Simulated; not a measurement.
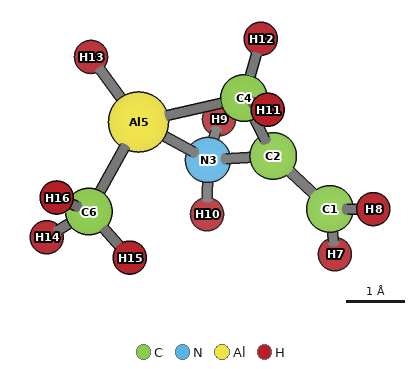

*The starting structure (ball-and-stick view, seen at a tilt; atoms are numbered from 1 in the order of the input). Sticks mark near contacts.*

# Run report: C₄H₁₀AlN, molecular dynamics (part 1 of 5)

C₄H₁₀AlN, computed with UKS PBE/STO-3G.

It belongs to a series of runs on one base structure; here: dynamics from the start. Figures and captions count atoms from 1; the log counts them from 0 in places.

Input:
```yaml
crystal:
  periodic: [false, false, false]
  atoms:
    - { symbol: C, position_ang: [-0.044088, -2.257014, 0.57748] }
    - { symbol: C, position_ang: [0.552082, -1.087432, 0.267915] }
    - { symbol: "N", position_ang: [0.465734, -0.514772, -1.156434] }
    - { symbol: C, position_ang: [1.081583, 0.076163, 1.089999] }
    - { symbol: Al, position_ang: [0.369863, 1.294867, -0.282958] }
    - { symbol: C, position_ang: [-1.497822, 1.768839, -0.196604] }
    - { symbol: H, position_ang: [-0.548098, -2.887266, -0.172395] }
    - { symbol: H, position_ang: [-0.061446, -2.613309, 1.61779] }
    - { symbol: H, position_ang: [1.37621, -0.717331, -1.668317] }
    - { symbol: H, position_ang: [-0.286083, -1.008785, -1.720455] }
    - { symbol: H, position_ang: [0.734441, 0.018225, 2.135582] }
    - { symbol: H, position_ang: [2.190608, 0.077308, 1.093482] }
    - { symbol: H, position_ang: [1.355168, 2.188213, -1.006973] }
    - { symbol: H, position_ang: [-1.920448, 1.989702, -1.192798] }
    - { symbol: H, position_ang: [-2.126317, 0.976498, 0.245634] }
    - { symbol: H, position_ang: [-1.664089, 2.673696, 0.413351] }
magnetization:
  spin_polarized: true
basis:
  gaussian: { orbitals: STO-3G }
hamiltonian:
  xc: pbe
md:
  timestep: 1.0
  n_steps: 130
  ensemble: nve
  temperature: 1500.0
  initial_velocities: maxwell_boltzmann
  seed: 846557
  masses: [{ species: H, mass: 3.016 }]
```

Machine: 1 thread of Arm Neoverse N1, 16 GiB of memory available, shared host.

Command:
```bash
dft run input.yaml --threads 1 --pin off --max-ram 2048MiB --backend cpu --events-out ev --progress --plain --runs-dir out
```

Log:
```
Engine: dft, aarch64-unknown-linux-gnu
Functional definition: PBE
  parameter kappa = 0.804
  parameter beta = 0.06672455060314922
  exchange = pbe_x(kappa = kappa, mu = beta*pi^2/3)
  correlation = pbe_c(beta = beta)
644 factors; integrals over basis functions are off by at most 1.7e-5 eV
mean field evaluation 1: about -12234.6161 eV, gradient 1.8e1 eV
mean field evaluation 2: about -12232.7893 eV, gradient 2.5e1 eV
mean field evaluation 4: about -12236.5815 eV, gradient 1.5e0 eV
mean field evaluation 8: about -12236.4082 eV, gradient 7.0e-2 eV
mean field evaluation 16: about -12236.4083 eV, gradient 1.0e-5 eV
mean field -12236.40826022 eV, -449.6797094278 hartree, gradient 1.0e-5 eV, S^2 0.000000; 0 other end points of the search recorded, 0 dependent functions left out
the calculation of the forces begins
reference -12236.40829024 eV, -449.6797105310 hartree; 27, 27 occupied and 17, 17 virtual orbitals, 644 factors
md step     0: t =     0.00 fs  T =  1500.0 K  F+E_penalty+E_count = -12236.40826022 eV  E_kin = 2.714460 eV  conserved = -12233.69380025 eV  (28 SCF iters)
these checks for a lower state are left out or cut short: starts, cluster_reference, orbital_swaps, neighbouring_geometries, increment
644 factors; integrals over basis functions are off by at most 1.8e-5 eV
mean field -12236.22565388 eV, -449.6729987684 hartree, gradient 2.1e-5 eV, S^2 0.000000; 0 other end points of the search recorded, 0 dependent functions left out
the calculation of the forces begins
reference -12236.22568389 eV, -449.6729998711 hartree; 27, 27 occupied and 17, 17 virtual orbitals, 644 factors
md step     1: t =     1.00 fs  T =  1400.6 K  F+E_penalty+E_count = -12236.22565388 eV  E_kin = 2.534624 eV  conserved = -12233.69102966 eV  (29 SCF iters)
[... from here on the SCF iterations and repeated set-up lines of each step are left out, up to the last step ...]
md step     2: t =     2.00 fs  T =  1153.8 K  F+E_penalty+E_count = -12235.76078374 eV  E_kin = 2.087945 eV  conserved = -12233.67283867 eV  (28 SCF iters)
md step     3: t =     3.00 fs  T =   911.2 K  F+E_penalty+E_count = -12235.30162215 eV  E_kin = 1.648971 eV  conserved = -12233.65265074 eV  (27 SCF iters)
md step     4: t =     4.00 fs  T =   821.6 K  F+E_penalty+E_count = -12235.14162700 eV  E_kin = 1.486851 eV  conserved = -12233.65477578 eV  (28 SCF iters)
md step     5: t =     5.00 fs  T =   876.6 K  F+E_penalty+E_count = -12235.25811663 eV  E_kin = 1.586301 eV  conserved = -12233.67181534 eV  (29 SCF iters)
md step     6: t =     6.00 fs  T =   950.6 K  F+E_penalty+E_count = -12235.40165447 eV  E_kin = 1.720313 eV  conserved = -12233.68134129 eV  (29 SCF iters)
md step     7: t =     7.00 fs  T =   952.0 K  F+E_penalty+E_count = -12235.40362021 eV  E_kin = 1.722704 eV  conserved = -12233.68091610 eV  (29 SCF iters)
md step     8: t =     8.00 fs  T =   866.1 K  F+E_penalty+E_count = -12235.24407985 eV  E_kin = 1.567354 eV  conserved = -12233.67672566 eV  (29 SCF iters)
md step     9: t =     9.00 fs  T =   721.1 K  F+E_penalty+E_count = -12234.97628900 eV  E_kin = 1.304971 eV  conserved = -12233.67131778 eV  (30 SCF iters)
md step    10: t =    10.00 fs  T =   563.0 K  F+E_penalty+E_count = -12234.68361807 eV  E_kin = 1.018831 eV  conserved = -12233.66478698 eV  (30 SCF iters)
md step    11: t =    11.00 fs  T =   447.4 K  F+E_penalty+E_count = -12234.46857134 eV  E_kin = 0.809598 eV  conserved = -12233.65897303 eV  (29 SCF iters)
md step    12: t =    12.00 fs  T =   421.0 K  F+E_penalty+E_count = -12234.41965888 eV  E_kin = 0.761934 eV  conserved = -12233.65772536 eV  (29 SCF iters)
md step    13: t =    13.00 fs  T =   493.1 K  F+E_penalty+E_count = -12234.55476374 eV  E_kin = 0.892246 eV  conserved = -12233.66251804 eV  (29 SCF iters)
md step    14: t =    14.00 fs  T =   624.7 K  F+E_penalty+E_count = -12234.80074900 eV  E_kin = 1.130563 eV  conserved = -12233.67018565 eV  (29 SCF iters)
md step    15: t =    15.00 fs  T =   753.3 K  F+E_penalty+E_count = -12235.03966598 eV  E_kin = 1.363242 eV  conserved = -12233.67642427 eV  (29 SCF iters)
md step    16: t =    16.00 fs  T =   826.0 K  F+E_penalty+E_count = -12235.17432399 eV  E_kin = 1.494751 eV  conserved = -12233.67957301 eV  (29 SCF iters)
md step    17: t =    17.00 fs  T =   817.0 K  F+E_penalty+E_count = -12235.15865076 eV  E_kin = 1.478388 eV  conserved = -12233.68026289 eV  (30 SCF iters)
md step    18: t =    18.00 fs  T =   728.3 K  F+E_penalty+E_count = -12234.99563025 eV  E_kin = 1.318037 eV  conserved = -12233.67759327 eV  (30 SCF iters)
md step    19: t =    19.00 fs  T =   600.4 K  F+E_penalty+E_count = -12234.75398346 eV  E_kin = 1.086531 eV  conserved = -12233.66745228 eV  (29 SCF iters)
md step    20: t =    20.00 fs  T =   527.1 K  F+E_penalty+E_count = -12234.60886209 eV  E_kin = 0.953805 eV  conserved = -12233.65505660 eV  (30 SCF iters)
md step    21: t =    21.00 fs  T =   595.5 K  F+E_penalty+E_count = -12234.73776733 eV  E_kin = 1.077600 eV  conserved = -12233.66016727 eV  (30 SCF iters)
md step    22: t =    22.00 fs  T =   764.3 K  F+E_penalty+E_count = -12235.06222985 eV  E_kin = 1.383038 eV  conserved = -12233.67919141 eV  (30 SCF iters)
md step    23: t =    23.00 fs  T =   891.1 K  F+E_penalty+E_count = -12235.30135710 eV  E_kin = 1.612596 eV  conserved = -12233.68876106 eV  (30 SCF iters)
md step    24: t =    24.00 fs  T =   887.3 K  F+E_penalty+E_count = -12235.28996586 eV  E_kin = 1.605723 eV  conserved = -12233.68424272 eV  (30 SCF iters)
md step    25: t =    25.00 fs  T =   774.2 K  F+E_penalty+E_count = -12235.07433548 eV  E_kin = 1.401114 eV  conserved = -12233.67322181 eV  (30 SCF iters)
md step    26: t =    26.00 fs  T =   635.2 K  F+E_penalty+E_count = -12234.81257518 eV  E_kin = 1.149551 eV  conserved = -12233.66302425 eV  (30 SCF iters)
md step    27: t =    27.00 fs  T =   551.5 K  F+E_penalty+E_count = -12234.65706230 eV  E_kin = 0.998012 eV  conserved = -12233.65904985 eV  (30 SCF iters)
md step    28: t =    28.00 fs  T =   556.1 K  F+E_penalty+E_count = -12234.66854594 eV  E_kin = 1.006295 eV  conserved = -12233.66225055 eV  (30 SCF iters)
md step    29: t =    29.00 fs  T =   625.1 K  F+E_penalty+E_count = -12234.79974653 eV  E_kin = 1.131243 eV  conserved = -12233.66850303 eV  (29 SCF iters)
md step    30: t =    30.00 fs  T =   708.0 K  F+E_penalty+E_count = -12234.95415103 eV  E_kin = 1.281147 eV  conserved = -12233.67300357 eV  (29 SCF iters)
md step    31: t =    31.00 fs  T =   765.3 K  F+E_penalty+E_count = -12235.05875925 eV  E_kin = 1.384908 eV  conserved = -12233.67385151 eV  (28 SCF iters)
md step    32: t =    32.00 fs  T =   786.6 K  F+E_penalty+E_count = -12235.09589046 eV  E_kin = 1.423515 eV  conserved = -12233.67237523 eV  (29 SCF iters)
md step    33: t =    33.00 fs  T =   781.5 K  F+E_penalty+E_count = -12235.08575007 eV  E_kin = 1.414205 eV  conserved = -12233.67154542 eV  (29 SCF iters)
md step    34: t =    34.00 fs  T =   758.1 K  F+E_penalty+E_count = -12235.04461204 eV  E_kin = 1.371836 eV  conserved = -12233.67277629 eV  (29 SCF iters)
md step    35: t =    35.00 fs  T =   714.8 K  F+E_penalty+E_count = -12234.96653435 eV  E_kin = 1.293514 eV  conserved = -12233.67302007 eV  (28 SCF iters)
md step    36: t =    36.00 fs  T =   662.2 K  F+E_penalty+E_count = -12234.86603628 eV  E_kin = 1.198376 eV  conserved = -12233.66766053 eV  (29 SCF iters)
md step    37: t =    37.00 fs  T =   646.5 K  F+E_penalty+E_count = -12234.83122803 eV  E_kin = 1.169914 eV  conserved = -12233.66131375 eV  (28 SCF iters)
md step    38: t =    38.00 fs  T =   708.3 K  F+E_penalty+E_count = -12234.94804048 eV  E_kin = 1.281818 eV  conserved = -12233.66622278 eV  (30 SCF iters)
md step    39: t =    39.00 fs  T =   808.8 K  F+E_penalty+E_count = -12235.14264186 eV  E_kin = 1.463633 eV  conserved = -12233.67900880 eV  (28 SCF iters)
md step    40: t =    40.00 fs  T =   854.4 K  F+E_penalty+E_count = -12235.23056497 eV  E_kin = 1.546077 eV  conserved = -12233.68448844 eV  (30 SCF iters)
md step    41: t =    41.00 fs  T =   800.8 K  F+E_penalty+E_count = -12235.12696312 eV  E_kin = 1.449192 eV  conserved = -12233.67777078 eV  (30 SCF iters)
md step    42: t =    42.00 fs  T =   696.3 K  F+E_penalty+E_count = -12234.92618417 eV  E_kin = 1.260051 eV  conserved = -12233.66613332 eV  (30 SCF iters)
md step    43: t =    43.00 fs  T =   626.6 K  F+E_penalty+E_count = -12234.79553369 eV  E_kin = 1.133930 eV  conserved = -12233.66160379 eV  (30 SCF iters)
md step    44: t =    44.00 fs  T =   627.0 K  F+E_penalty+E_count = -12234.80190792 eV  E_kin = 1.134699 eV  conserved = -12233.66720855 eV  (30 SCF iters)
md step    45: t =    45.00 fs  T =   659.7 K  F+E_penalty+E_count = -12234.86742111 eV  E_kin = 1.193773 eV  conserved = -12233.67364857 eV  (30 SCF iters)
md step    46: t =    46.00 fs  T =   674.6 K  F+E_penalty+E_count = -12234.89478356 eV  E_kin = 1.220842 eV  conserved = -12233.67394179 eV  (30 SCF iters)
md step    47: t =    47.00 fs  T =   664.6 K  F+E_penalty+E_count = -12234.87217025 eV  E_kin = 1.202701 eV  conserved = -12233.66946882 eV  (30 SCF iters)
md step    48: t =    48.00 fs  T =   660.3 K  F+E_penalty+E_count = -12234.86027215 eV  E_kin = 1.194961 eV  conserved = -12233.66531076 eV  (30 SCF iters)
md step    49: t =    49.00 fs  T =   692.4 K  F+E_penalty+E_count = -12234.91851899 eV  E_kin = 1.253025 eV  conserved = -12233.66549410 eV  (29 SCF iters)
md step    50: t =    50.00 fs  T =   759.6 K  F+E_penalty+E_count = -12235.04479654 eV  E_kin = 1.374575 eV  conserved = -12233.67022179 eV  (29 SCF iters)
md step    51: t =    51.00 fs  T =   827.2 K  F+E_penalty+E_count = -12235.17265355 eV  E_kin = 1.496958 eV  conserved = -12233.67569508 eV  (29 SCF iters)
md step    52: t =    52.00 fs  T =   858.0 K  F+E_penalty+E_count = -12235.22898086 eV  E_kin = 1.552613 eV  conserved = -12233.67636808 eV  (28 SCF iters)
md step    53: t =    53.00 fs  T =   852.5 K  F+E_penalty+E_count = -12235.21338501 eV  E_kin = 1.542739 eV  conserved = -12233.67064631 eV  (28 SCF iters)
md step    54: t =    54.00 fs  T =   854.0 K  F+E_penalty+E_count = -12235.21209348 eV  E_kin = 1.545475 eV  conserved = -12233.66661857 eV  (29 SCF iters)
md step    55: t =    55.00 fs  T =   889.5 K  F+E_penalty+E_count = -12235.28187491 eV  E_kin = 1.609603 eV  conserved = -12233.67227206 eV  (29 SCF iters)
md step    56: t =    56.00 fs  T =   921.7 K  F+E_penalty+E_count = -12235.34800019 eV  E_kin = 1.667951 eV  conserved = -12233.68004893 eV  (29 SCF iters)
md step    57: t =    57.00 fs  T =   901.1 K  F+E_penalty+E_count = -12235.30844489 eV  E_kin = 1.630749 eV  conserved = -12233.67769609 eV  (27 SCF iters)
md step    58: t =    58.00 fs  T =   846.1 K  F+E_penalty+E_count = -12235.19905470 eV  E_kin = 1.531055 eV  conserved = -12233.66799976 eV  (28 SCF iters)
md step    59: t =    59.00 fs  T =   820.9 K  F+E_penalty+E_count = -12235.15133567 eV  E_kin = 1.485527 eV  conserved = -12233.66580875 eV  (27 SCF iters)
md step    60: t =    60.00 fs  T =   840.3 K  F+E_penalty+E_count = -12235.19347012 eV  E_kin = 1.520590 eV  conserved = -12233.67288004 eV  (29 SCF iters)
md step    61: t =    61.00 fs  T =   854.1 K  F+E_penalty+E_count = -12235.22278164 eV  E_kin = 1.545667 eV  conserved = -12233.67711514 eV  (29 SCF iters)
md step    62: t =    62.00 fs  T =   824.1 K  F+E_penalty+E_count = -12235.16583674 eV  E_kin = 1.491383 eV  conserved = -12233.67445416 eV  (29 SCF iters)
md step    63: t =    63.00 fs  T =   761.0 K  F+E_penalty+E_count = -12235.04690526 eV  E_kin = 1.377098 eV  conserved = -12233.66980720 eV  (29 SCF iters)
md step    64: t =    64.00 fs  T =   696.1 K  F+E_penalty+E_count = -12234.92698778 eV  E_kin = 1.259712 eV  conserved = -12233.66727576 eV  (29 SCF iters)
md step    65: t =    65.00 fs  T =   649.6 K  F+E_penalty+E_count = -12234.84260429 eV  E_kin = 1.175504 eV  conserved = -12233.66710038 eV  (30 SCF iters)
md step    66: t =    66.00 fs  T =   623.8 K  F+E_penalty+E_count = -12234.79693453 eV  E_kin = 1.128789 eV  conserved = -12233.66814527 eV  (29 SCF iters)
md step    67: t =    67.00 fs  T =   610.9 K  F+E_penalty+E_count = -12234.77501136 eV  E_kin = 1.105522 eV  conserved = -12233.66948985 eV  (30 SCF iters)
md step    68: t =    68.00 fs  T =   602.3 K  F+E_penalty+E_count = -12234.75976236 eV  E_kin = 1.090006 eV  conserved = -12233.66975681 eV  (30 SCF iters)
md step    69: t =    69.00 fs  T =   599.2 K  F+E_penalty+E_count = -12234.75243026 eV  E_kin = 1.084395 eV  conserved = -12233.66803574 eV  (30 SCF iters)
md step    70: t =    70.00 fs  T =   615.7 K  F+E_penalty+E_count = -12234.78126080 eV  E_kin = 1.114245 eV  conserved = -12233.66701553 eV  (30 SCF iters)
md step    71: t =    71.00 fs  T =   656.6 K  F+E_penalty+E_count = -12234.85974262 eV  E_kin = 1.188240 eV  conserved = -12233.67150267 eV  (30 SCF iters)
md step    72: t =    72.00 fs  T =   688.2 K  F+E_penalty+E_count = -12234.92462670 eV  E_kin = 1.245310 eV  conserved = -12233.67931684 eV  (30 SCF iters)
md step    73: t =    73.00 fs  T =   660.4 K  F+E_penalty+E_count = -12234.87473447 eV  E_kin = 1.195149 eV  conserved = -12233.67958575 eV  (30 SCF iters)
md step    74: t =    74.00 fs  T =   582.3 K  F+E_penalty+E_count = -12234.72141752 eV  E_kin = 1.053780 eV  conserved = -12233.66763708 eV  (30 SCF iters)
md step    75: t =    75.00 fs  T =   541.8 K  F+E_penalty+E_count = -12234.63874280 eV  E_kin = 0.980458 eV  conserved = -12233.65828463 eV  (30 SCF iters)
md step    76: t =    76.00 fs  T =   603.0 K  F+E_penalty+E_count = -12234.75586186 eV  E_kin = 1.091260 eV  conserved = -12233.66460151 eV  (30 SCF iters)
md step    77: t =    77.00 fs  T =   723.8 K  F+E_penalty+E_count = -12234.98453442 eV  E_kin = 1.309794 eV  conserved = -12233.67473996 eV  (30 SCF iters)
md step    78: t =    78.00 fs  T =   822.6 K  F+E_penalty+E_count = -12235.16610882 eV  E_kin = 1.488553 eV  conserved = -12233.67755610 eV  (28 SCF iters)
md step    79: t =    79.00 fs  T =   862.7 K  F+E_penalty+E_count = -12235.23652198 eV  E_kin = 1.561238 eV  conserved = -12233.67528398 eV  (30 SCF iters)
md step    80: t =    80.00 fs  T =   852.5 K  F+E_penalty+E_count = -12235.21474855 eV  E_kin = 1.542725 eV  conserved = -12233.67202365 eV  (30 SCF iters)
md step    81: t =    81.00 fs  T =   815.5 K  F+E_penalty+E_count = -12235.14503674 eV  E_kin = 1.475703 eV  conserved = -12233.66933346 eV  (29 SCF iters)
md step    82: t =    82.00 fs  T =   774.2 K  F+E_penalty+E_count = -12235.06863938 eV  E_kin = 1.401044 eV  conserved = -12233.66759510 eV  (29 SCF iters)
md step    83: t =    83.00 fs  T =   745.1 K  F+E_penalty+E_count = -12235.01503213 eV  E_kin = 1.348323 eV  conserved = -12233.66670880 eV  (29 SCF iters)
md step    84: t =    84.00 fs  T =   738.0 K  F+E_penalty+E_count = -12235.00177644 eV  E_kin = 1.335463 eV  conserved = -12233.66631296 eV  (30 SCF iters)
md step    85: t =    85.00 fs  T =   758.1 K  F+E_penalty+E_count = -12235.03835720 eV  E_kin = 1.371968 eV  conserved = -12233.66638876 eV  (30 SCF iters)
md step    86: t =    86.00 fs  T =   805.4 K  F+E_penalty+E_count = -12235.12522020 eV  E_kin = 1.457425 eV  conserved = -12233.66779507 eV  (29 SCF iters)
md step    87: t =    87.00 fs  T =   867.0 K  F+E_penalty+E_count = -12235.24091599 eV  E_kin = 1.568972 eV  conserved = -12233.67194449 eV  (29 SCF iters)
md step    88: t =    88.00 fs  T =   909.6 K  F+E_penalty+E_count = -12235.32453698 eV  E_kin = 1.646009 eV  conserved = -12233.67852799 eV  (29 SCF iters)
md step    89: t =    89.00 fs  T =   887.1 K  F+E_penalty+E_count = -12235.28768384 eV  E_kin = 1.605409 eV  conserved = -12233.68227528 eV  (29 SCF iters)
md step    90: t =    90.00 fs  T =   785.7 K  F+E_penalty+E_count = -12235.09672472 eV  E_kin = 1.421845 eV  conserved = -12233.67487981 eV  (29 SCF iters)
md step    91: t =    91.00 fs  T =   674.8 K  F+E_penalty+E_count = -12234.88044381 eV  E_kin = 1.221074 eV  conserved = -12233.65937027 eV  (29 SCF iters)
md step    92: t =    92.00 fs  T =   667.0 K  F+E_penalty+E_count = -12234.86337681 eV  E_kin = 1.207004 eV  conserved = -12233.65637271 eV  (28 SCF iters)
md step    93: t =    93.00 fs  T =   783.2 K  F+E_penalty+E_count = -12235.08742069 eV  E_kin = 1.417361 eV  conserved = -12233.67006015 eV  (29 SCF iters)
md step    94: t =    94.00 fs  T =   925.4 K  F+E_penalty+E_count = -12235.35591288 eV  E_kin = 1.674665 eV  conserved = -12233.68124814 eV  (28 SCF iters)
md step    95: t =    95.00 fs  T =   997.4 K  F+E_penalty+E_count = -12235.48670028 eV  E_kin = 1.804989 eV  conserved = -12233.68171085 eV  (29 SCF iters)
md step    96: t =    96.00 fs  T =   980.0 K  F+E_penalty+E_count = -12235.44950205 eV  E_kin = 1.773448 eV  conserved = -12233.67605399 eV  (28 SCF iters)
md step    97: t =    97.00 fs  T =   909.8 K  F+E_penalty+E_count = -12235.31586226 eV  E_kin = 1.646325 eV  conserved = -12233.66953766 eV  (29 SCF iters)
```

The PBE/STO-3G dynamics run behind this (16 atoms in its input) took 19 min on one thread of Arm Neoverse N1. The machine was shared, so the time is rough. The program was a development build.
